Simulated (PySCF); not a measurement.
# C5H8O2 (ethyl acrylate) at 3 levels

We compute a comparison of 3 runs (HF/STO-3G, HF/3-21G, B3LYP/6-31G*) of C5H8O2 (ethyl acrylate). 

The calculation is run with PySCF 2.14.0.

### 1 The molecule

The species is C5H8O2 (15 atoms), meant as a singlet with charge 0. As SMILES, `C=CC(=O)OCC`. One bond was lengthened or shortened from a relaxed shape.

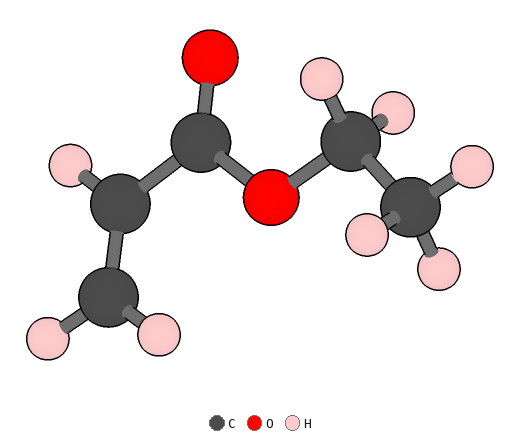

Viewed from a chosen angle; carbon dark grey, oxygen red, hydrogen pink.

### 2 The energy at HF/STO-3G (run 1)

input.py reads:

```python
from pyscf import gto

system = gto.M(
    atom=[
    ('C', (-0.964251, 2.509396, -0.710648)),
    ('C', (-1.089131, 1.522466, -1.587848)),
    ('C', (-0.630961, 0.137026, -1.358188)),
    ('O', (-0.760561, -0.743334, -2.170938)),
    ('O', (0.024980, -0.064590, 0.018680)),
    ('C', (0.487550, -1.389780, 0.296030)),
    ('C', (1.095530, -1.384320, 1.672280)),
    ('H', (-0.502411, 2.345936, 0.255542)),
    ('H', (-1.321381, 3.507326, -0.936448)),
    ('H', (-1.549301, 1.671146, -2.557798)),
    ('H', (-0.356400, -2.080430, 0.223730)),
    ('H', (1.211090, -1.678650, -0.470410)),
    ('H', (0.359580, -1.094020, 2.424490)),
    ('H', (1.936570, -0.690430, 1.726120)),
    ('H', (1.460260, -2.383700, 1.918360)),
],
    basis='sto-3g',
    spin=0,
    max_memory=1860,
    verbose=4,
    charge=0,
)

mf = system.RHF()
mf.conv_tol = 1e-10
mf.kernel()
if not mf.converged:
    mf = mf.newton().run(mf.mo_coeff, mf.mo_occ)

e_final = mf.e_tot
print('E = %.10f Eh' % e_final)
```

Started as:

```console
$ OMP_NUM_THREADS=1 python input.py
```

The program printed:

```text
PySCF version 2.14.0

[... 73 lines left out ...]
converged SCF energy = -339.310512275007
E = -339.3105122750 Eh
```

It took 1.2 s on 1 thread of Intel Xeon at 2.70GHz, shared host; peak memory 0.12 GiB.

### 3 The energy at HF/3-21G (run 2)

calc.py reads:

```python
from pyscf import gto, scf

system = gto.Mole()
system.atom = [
    ('C', (-0.964251, 2.509396, -0.710648)),
    ('C', (-1.089131, 1.522466, -1.587848)),
    ('C', (-0.630961, 0.137026, -1.358188)),
    ('O', (-0.760561, -0.743334, -2.170938)),
    ('O', (0.024980, -0.064590, 0.018680)),
    ('C', (0.487550, -1.389780, 0.296030)),
    ('C', (1.095530, -1.384320, 1.672280)),
    ('H', (-0.502411, 2.345936, 0.255542)),
    ('H', (-1.321381, 3.507326, -0.936448)),
    ('H', (-1.549301, 1.671146, -2.557798)),
    ('H', (-0.356400, -2.080430, 0.223730)),
    ('H', (1.211090, -1.678650, -0.470410)),
    ('H', (0.359580, -1.094020, 2.424490)),
    ('H', (1.936570, -0.690430, 1.726120)),
    ('H', (1.460260, -2.383700, 1.918360)),
]
system.basis = '3-21g'
system.verbose = 3
system.max_memory = 1860
system.spin = 0
system.build()

mf = scf.RHF(system)
mf.conv_tol = 1e-10
mf.kernel()
if not mf.converged:
    mf = mf.newton().run(mf.mo_coeff, mf.mo_occ)

e_tot = mf.e_tot
print('Final energy', e_tot)
```

Started as:

```console
$ OMP_NUM_THREADS=1 python calc.py
```

The program printed:

```text
converged SCF energy = -341.782936899164
Final energy -341.7829368991637
```

It took 1.5 s on 1 thread of Intel Xeon at 2.70GHz, shared host; peak memory 0.14 GiB.

### 4 The energy at B3LYP/6-31G(d) (spherical functions) (run 3)

job.py reads:

```python
from pyscf import gto, dft

molecule = gto.M(
    atom='''
C   -0.964251   2.509396  -0.710648
C   -1.089131   1.522466  -1.587848
C   -0.630961   0.137026  -1.358188
O   -0.760561  -0.743334  -2.170938
O    0.024980  -0.064590   0.018680
C    0.487550  -1.389780   0.296030
C    1.095530  -1.384320   1.672280
H   -0.502411   2.345936   0.255542
H   -1.321381   3.507326  -0.936448
H   -1.549301   1.671146  -2.557798
H   -0.356400  -2.080430   0.223730
H    1.211090  -1.678650  -0.470410
H    0.359580  -1.094020   2.424490
H    1.936570  -0.690430   1.726120
H    1.460260  -2.383700   1.918360
''',
    basis='6-31g*',
    max_memory=1860,
    verbose=4,
)

ks = dft.RKS(molecule)
ks.xc = 'b3lyp'
ks.grids.level = 5
ks.conv_tol = 1e-10
ks.kernel()
if not ks.converged:
    ks = ks.newton().run(ks.mo_coeff, ks.mo_occ)

e_final = ks.e_tot
print(f'total energy: {e_final:.8f} hartree')
```

Started as:

```console
$ OMP_NUM_THREADS=1 python job.py
```

The program printed:

```text
PySCF version 2.14.0

[... 87 lines left out ...]
converged SCF energy = -345.762947250316
total energy: -345.76294725 hartree
```

Run time: 45 s. Hardware: 1 thread of Intel Xeon at 2.70GHz, shared host; peak memory 0.64 GiB.

### 5 Overview of the runs

```csv
run,level,integration grid,energy (Eh),dipole moment (D),HOMO energy (eV),LUMO energy (eV),wall time
1,HF/STO-3G,–,-339.310512,1.19,-8.84,6.10,1.2 s
2,HF/3-21G,–,-341.782937,2.15,-10.90,2.62,1.5 s
3,B3LYP/6-31G* (spherical functions),5,-345.762947,1.89,-7.49,-1.51,45 s
```

### 6 What came out

| quantity | value |
| --- | --- |
| run 3: total energy | -345.76295 Eh |
| run 3: dipole moment | 1.89 D |
| run 3: HOMO energy | -7.49 eV |
| run 3: LUMO energy | -1.51 eV |
| run 3: HOMO–LUMO gap | 5.98 eV |

In words: The dipole moment (its size) runs from 1.19 D (HF/STO-3G) to 2.15 D (HF/3-21G). The HOMO–LUMO gap runs from 5.98 eV (B3LYP/6-31G*) to 14.95 eV (HF/STO-3G). The two ends differ in method and basis. In run 1 the basis is minimal, so the values are rough. All runs together took 47 s, the longest 45 s.
